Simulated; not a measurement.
GeH3Se (charge +1): nudged elastic band

System: GeH3Se, charge +1.
Method: UKS PBE0-D4/def2-SVP.

It belongs to a series of runs on one base structure; here: band between the two ends. Figures and captions count atoms from 1; the log counts them from 0 in places.

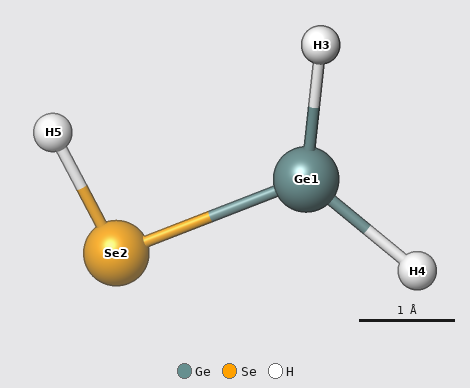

Fig. 1: The structure as given in the input (ball-and-stick view, seen at a tilt; atoms are numbered from 1 in the order of the input). Sticks mark near contacts. Bond lengths as drawn: Ge–H 1.52 Å, Ge–Se 2.23 Å and H–Se 1.48 Å.

**The input**
```yaml
crystal:
  periodic: [false, false, false]
  atoms:
    - { symbol: Ge, position_ang: [-0.470584, -0.468701, -0.137624] }
    - { symbol: Se, position_ang: [0.709322, 1.392873, -0.508303] }
    - { symbol: H, position_ang: [-0.213154, -1.321786, 1.099277] }
    - { symbol: H, position_ang: [-1.524154, -0.816342, -1.181507] }
    - { symbol: H, position_ang: [1.49857, 1.213956, 0.728158] }
total_charge: 1
magnetization:
  spin_polarized: true
basis:
  gaussian: { orbitals: def2-SVP }
hamiltonian:
  xc: pbe0
  dispersion: d4
neb:
  order_check: false
  images: 7
  f_tol: 0.03
  max_iterations: 60
  final_atoms:
    - { symbol: Ge, position_ang: [-0.82087187, -1.45742611, 0.48233693] }
    - { symbol: Se, position_ang: [-0.22132932, 0.97052364, -0.28170441] }
    - { symbol: H, position_ang: [0.06912934, -1.09550546, 1.75091952] }
    - { symbol: H, position_ang: [-0.27387857, 0.74658105, -1.73935273] }
    - { symbol: H, position_ang: [1.24695043, 0.83582689, -0.21219831] }
  initial_path:
    images:
      - { positions_ang: [[-0.470584, -0.468701, -0.137624], [0.709322, 1.392873, -0.508303], [-0.213154, -1.321786, 1.099277], [-1.524154, -0.816342, -1.181507], [1.49857, 1.213956, 0.728158]] }
      - { positions_ang: [[-0.48461219, -0.55589567, -0.06414138], [0.6160887, 1.31374078, -0.5487603], [-0.18848604, -1.37340385, 1.18680395], [-1.38835824, -0.60003247, -1.22777149], [1.44536777, 1.21559121, 0.65387021]] }
      - { positions_ang: [[-0.49864038, -0.64309034, 0.00934125], [0.52285541, 1.23460856, -0.58921761], [-0.16381809, -1.42502171, 1.27433091], [-1.25256248, -0.38372294, -1.27403597], [1.39216554, 1.21722642, 0.57958242]] }
      - { positions_ang: [[-0.51266857, -0.730285, 0.08282387], [0.42962211, 1.15547634, -0.62967491], [-0.13915013, -1.47663956, 1.36185786], [-1.11676672, -0.16741341, -1.32030046], [1.33896332, 1.21886163, 0.50529463]] }
      - { positions_ang: [[-0.52669676, -0.81747967, 0.15630649], [0.33638881, 1.07634412, -0.67013221], [-0.11448218, -1.52825741, 1.44938481], [-0.98097096, 0.04889612, -1.36656494], [1.28576109, 1.22049684, 0.43100685]] }
      - { positions_ang: [[-0.60024054, -0.97746628, 0.2378141], [0.19695928, 1.049889, -0.57302526], [-0.0685793, -1.42006942, 1.52476849], [-0.80419787, 0.22331735, -1.45976189], [1.27605842, 1.12432935, 0.27020556]] }
      - { positions_ang: [[-0.67378432, -1.13745289, 0.31932171], [0.05752974, 1.02343388, -0.47591831], [-0.02267642, -1.31188144, 1.60015217], [-0.62742477, 0.39773859, -1.55295883], [1.26635576, 1.02816186, 0.10940427]] }
      - { positions_ang: [[-0.74732809, -1.2974395, 0.40082932], [-0.08189979, 0.99697876, -0.37881136], [0.02322646, -1.20369345, 1.67553584], [-0.45065167, 0.57215982, -1.64615578], [1.25665309, 0.93199438, -0.05139702]] }
      - { positions_ang: [[-0.82087187, -1.45742611, 0.48233693], [-0.22132932, 0.97052364, -0.28170441], [0.06912934, -1.09550546, 1.75091952], [-0.27387857, 0.74658105, -1.73935273], [1.24695043, 0.83582689, -0.21219831]] }
```

Launch command:
```bash
dft run input.yaml --threads 2 --pin off --max-ram 3072MiB --backend cpu --events-out ev --progress --plain --runs-dir out
```

**The program's output**
```
Engine: dft, x86_64-unknown-linux-gnu
Functional definition: PBE0
  parameter a = 0.25
  parameter kappa = 0.804
  parameter beta = 0.06672455060314922
  exchange = (1 - a)*pbe_x(kappa = kappa, mu = beta*pi^2/3) + a*exact_x
  correlation = pbe_c(beta = beta)
834 factors; integrals over basis functions are off by at most 2.4e-4 eV
mean field evaluation 1: about -121877.8030 eV, gradient 1.4e1 eV
mean field evaluation 2: about -121875.8714 eV, gradient 2.3e1 eV
mean field evaluation 4: about -121878.9466 eV, gradient 9.1e-1 eV
mean field evaluation 8: about -121878.9546 eV, gradient 7.5e-3 eV
mean field -121878.95458115 eV, -4478.9689683348 hartree, gradient 5.6e-5 eV, S^2 0.000000; 0 other end points of the search recorded, 0 dependent functions left out
the calculation of the forces begins
reference -121878.95460305 eV, -4478.9689691397 hartree; 34, 34 occupied and 45, 45 virtual orbitals, 834 factors
832 factors; integrals over basis functions are off by at most 9.3e-4 eV
mean field evaluation 16: about -121877.2956 eV, gradient 1.5e1 eV
mean field -121878.46623112 eV, -4478.9510218020 hartree, gradient 6.9e-5 eV, S^2 0.000000; 1 other end points of the search recorded, 0 dependent functions left out
[... from here on the field's lines of each further geometry are left out, up to the last ...]
NEB iter   1: max|band force component| = 4.647e0 eV/Å  barrier→ = 4.1468 eV  barrier← = 3.6645 eV  Δτ_max = 0.2000 Å  (359 SCF iters)
NEB iter   2: max|band force component| = 2.043e0 eV/Å  barrier→ = 2.9012 eV  barrier← = 2.4188 eV  Δτ_max = 0.2000 Å  (232 SCF iters)
NEB iter   3: max|band force component| = 1.592e0 eV/Å  barrier→ = 2.2987 eV  barrier← = 1.8164 eV  Δτ_max = 0.2000 Å  (232 SCF iters)
NEB iter   4: max|band force component| = 1.877e0 eV/Å  barrier→ = 2.2984 eV  barrier← = 1.8161 eV  Δτ_max = 0.0996 Å  (257 SCF iters)
NEB iter   5: max|band force component| = 1.313e0 eV/Å  barrier→ = 2.2045 eV  barrier← = 1.7222 eV  Δτ_max = 0.0998 Å  (345 SCF iters)
NEB iter   6: max|band force component| = 8.201e-1 eV/Å  barrier→ = 1.9472 eV  barrier← = 1.4648 eV  Δτ_max = 0.0861 Å  (242 SCF iters)
NEB iter   7: max|band force component| = 5.976e-1 eV/Å  barrier→ = 2.0184 eV  barrier← = 1.5361 eV  CI = image 3  Δτ_max = 0.0961 Å  (248 SCF iters)
NEB iter   8: max|band force component| = 4.910e-1 eV/Å  barrier→ = 2.1029 eV  barrier← = 1.6206 eV  CI = image 3  Δτ_max = 0.0957 Å  (266 SCF iters)
NEB iter   9: max|band force component| = 2.259e-1 eV/Å  barrier→ = 2.1132 eV  barrier← = 1.6309 eV  CI = image 3  Δτ_max = 0.0547 Å  (328 SCF iters)
NEB iter  10: max|band force component| = 9.214e-2 eV/Å  barrier→ = 2.1018 eV  barrier← = 1.6195 eV  CI = image 3  Δτ_max = 0.0218 Å  (256 SCF iters)
NEB iter  11: max|band force component| = 3.456e-2 eV/Å  barrier→ = 2.0996 eV  barrier← = 1.6172 eV  CI = image 3  Δτ_max = 0.0095 Å  (231 SCF iters)
the calculation of the forces begins
reference -121878.43960198 eV, -4478.9500431994 hartree; 34, 34 occupied and 45, 45 virtual orbitals, 832 factors
834 factors; integrals over basis functions are off by at most 6.3e-4 eV
mean field evaluation 864: about -121876.8529 eV, gradient 1.8e-3 eV
mean field -121876.85289668 eV, -4478.8917328548 hartree, gradient 5.5e-6 eV, S^2 0.000000; 2 other end points of the search recorded, 0 dependent functions left out
the calculation of the forces begins
reference -121876.85291787 eV, -4478.8917336336 hartree; 34, 34 occupied and 45, 45 virtual orbitals, 834 factors
NEB iter  12: max|band force component| = 1.993e-2 eV/Å  barrier→ = 2.0994 eV  barrier← = 1.6170 eV  CI = image 3  Δτ_max = 0.0000 Å  (498 SCF iters)
```

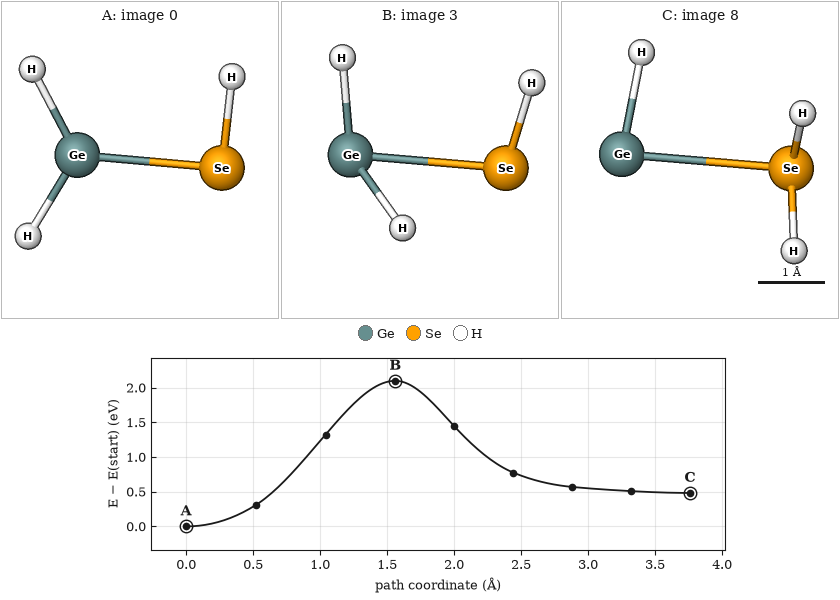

Fig. 2: Images of the last band (counted from 0; ball-and-stick, seen on its broad side) above the energy along the path; the line is a cubic interpolation that uses the forces. The highest image is number 3, 2.099 eV above the start and 1.617 eV above the end (the climbing image); the end lies 0.482 eV above the start. The path is 3.76 Å long. The band converged in 12 iterations.

```
Total energy: -121876.91915513 eV, -4478.8941678081 hartree
Atom 0 at    -1.035856    -0.715581     0.217918 Å, force     0.000151     0.014935     0.013975 eV/Å
Atom 1 at     0.192943     1.258034    -0.379535 Å, force    -0.005855    -0.020735    -0.000015 eV/Å
Atom 2 at     0.002665    -1.333730     1.193887 Å, force     0.003121    -0.006625    -0.000081 eV/Å
Atom 3 at    -0.661591    -0.250920    -1.319582 Å, force     0.001852     0.004859    -0.018058 eV/Å
Atom 4 at     1.501840     1.042197     0.287313 Å, force     0.000731     0.007567     0.004180 eV/Å
Dipole moment:     0.112746    -0.288741     0.180977 e Å
this run last wrote the band of iteration 12 to [file]
```

**The last band as extended XYZ (Å, eV, eV/Å)**
```
5
Properties=species:S:1:pos:R:3:forces:R:3 image=0 energy=-121879.01849
Ge   -0.4706   -0.4687   -0.1376   -0.0103  -0.0023  -0.0106
Se    0.7093    1.3929   -0.5083    0.0019  -0.0070   0.0066
H    -0.2132   -1.3218    1.0993    0.0080   0.0071   0.0015
H    -1.5242   -0.8163   -1.1815   -0.0003   0.0000   0.0009
H     1.4986    1.2140    0.7282    0.0008   0.0023   0.0015
5
Properties=species:S:1:pos:R:3:forces:R:3 image=1 energy=-121878.70902
Ge   -0.5832   -0.4849    0.0138    0.5970   0.1215  -0.3403
Se    0.4870    1.4193   -0.4167    0.3388   0.2312  -0.0378
H    -0.2230   -1.3693    1.2049   -0.1975  -0.0550  -0.1159
H    -1.2619   -0.6877   -1.3188   -0.7697  -0.5075   0.1149
H     1.5811    1.1226    0.5167    0.0313   0.2099   0.3791
5
Properties=species:S:1:pos:R:3:forces:R:3 image=2 energy=-121877.69342
Ge   -0.8060   -0.5502    0.1453    1.1167   0.5803  -0.3964
Se    0.3263    1.3432   -0.3789    0.4121   0.4270   0.1156
H    -0.1098   -1.3754    1.2235   -0.3289  -0.2968   0.0120
H    -0.9634   -0.4794   -1.3658   -1.2770  -0.9874  -0.2399
H     1.5529    1.0618    0.3760    0.0771   0.2769   0.5087
5
Properties=species:S:1:pos:R:3:forces:R:3 image=3 energy=-121876.91913
Ge   -1.0359   -0.7156    0.2179    0.0002   0.0149   0.0140
Se    0.1929    1.2580   -0.3795   -0.0059  -0.0207   0.0000
H     0.0027   -1.3337    1.1939    0.0031  -0.0066  -0.0001
H    -0.6616   -0.2509   -1.3196    0.0019   0.0049  -0.0181
H     1.5018    1.0422    0.2873    0.0007   0.0076   0.0042
5
Properties=species:S:1:pos:R:3:forces:R:3 image=4 energy=-121877.57423
Ge   -1.1580   -0.8716    0.3054   -0.7619  -0.5211   0.6059
Se    0.0548    1.2287   -0.4059   -0.4433  -0.2266  -0.2490
H     0.0731   -1.3294    1.1752    0.1667   0.1098   0.0114
H    -0.3704   -0.0478   -1.3004    1.2660   1.0657   0.1831
H     1.4005    1.0201    0.2258   -0.2275  -0.4278  -0.5515
5
Properties=species:S:1:pos:R:3:forces:R:3 image=5 energy=-121878.24147
Ge   -1.2143   -0.9900    0.4880   -0.2076  -0.1179   0.3602
Se   -0.1066    1.1978   -0.3812   -0.1957  -0.0620   0.0552
H     0.1587   -1.3328    1.2026    0.0262  -0.0254   0.0484
H    -0.1223    0.1195   -1.4111    0.4995   0.3815  -0.2267
H     1.2845    1.0055    0.1016   -0.1224  -0.1762  -0.2371
5
Properties=species:S:1:pos:R:3:forces:R:3 image=6 energy=-121878.44912
Ge   -1.1653   -1.1396    0.6329   -0.0056  -0.0433   0.0563
Se   -0.2185    1.1135   -0.3520   -0.0237  -0.0381   0.0123
H     0.2400   -1.3350    1.3452   -0.0083  -0.0046   0.0759
H    -0.0664    0.3795   -1.6243    0.0491   0.1281  -0.1086
H     1.2102    0.9816   -0.0019   -0.0116  -0.0421  -0.0358
5
Properties=species:S:1:pos:R:3:forces:R:3 image=7 energy=-121878.50957
Ge   -1.0112   -1.3233    0.5642    0.0243  -0.0331  -0.0180
Se   -0.2468    1.0283   -0.3161    0.0056  -0.0175   0.0086
H     0.2130   -1.2305    1.5725   -0.0231   0.0220   0.0558
H    -0.1635    0.5951   -1.7241   -0.0180   0.0550  -0.0245
H     1.2085    0.9304   -0.0966    0.0112  -0.0264  -0.0219
5
Properties=species:S:1:pos:R:3:forces:R:3 image=8 energy=-121878.53617
Ge   -0.8209   -1.4574    0.4823    0.0010   0.0017  -0.0006
Se   -0.2213    0.9705   -0.2817   -0.0008  -0.0009  -0.0010
H     0.0691   -1.0955    1.7509    0.0007  -0.0006   0.0018
H    -0.2739    0.7466   -1.7394    0.0018   0.0016   0.0008
H     1.2470    0.8358   -0.2122   -0.0027  -0.0018  -0.0010
```

**Summary**

| quantity | value |
| --- | --- |
| outcome | converged |
| highest image above the start | 2.099 eV |
| highest image above the end | 1.617 eV |
| hardware | 2 threads of AMD EPYC (Zen 5), 16 GiB of memory available, shared host |
| wall time | 93 s (CPU time 3 min) |
| peak memory | 0.29 GiB |

**Remarks**

Whether the highest image is a saddle point, and of what order, was not checked.
